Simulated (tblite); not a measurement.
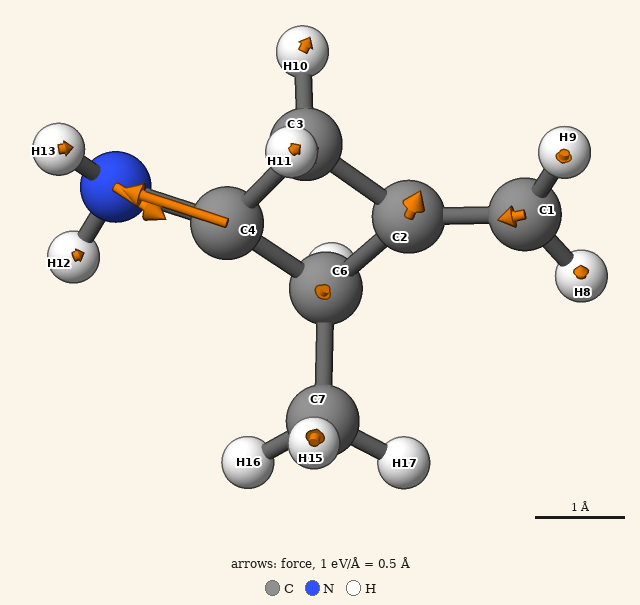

Starting geometry of C6H10N (multiplicity 2) with the computed forces as orange arrows. A ball-and-stick model, seen at a tilt.

Method: GFN2-xTB geometry optimisation, gas phase in tblite 0.8.0. 

> What follows when this structure is relaxed?

It isn't relaxed: the largest force vector, on a C atom, is 2.58 eV/Å. The final displacements follow the starting forces only in part (cosine between the two patterns 0.32). The energy falls by 3.79 kcal/mol in 49 geometry steps. The atom that moves furthest after the best rigid fit is an H atom (0.13 Å). Largest moves by element: H 0.13 Å, C 0.09 Å, N 0.03 Å. Among the contacts that change: C–N 1.461 → 1.398 Å, C–C 1.482 → 1.510 Å, C–C 1.531 → 1.510 Å, C–H 1.102 → 1.088 Å. Bond angles that change, for instance: H–N–H 107.5° → 112.2°, C–C–C 113.7° → 116.9°, C–C–H 111.5° → 114.4°.

The GFN2-xTB geometry optimisation behind this (17 atoms in its input) needed 0.26 s of wall time on one thread of Arm Neoverse V1, with a peak memory of 0.18 GiB. The host was shared with other jobs, which can slow a run.
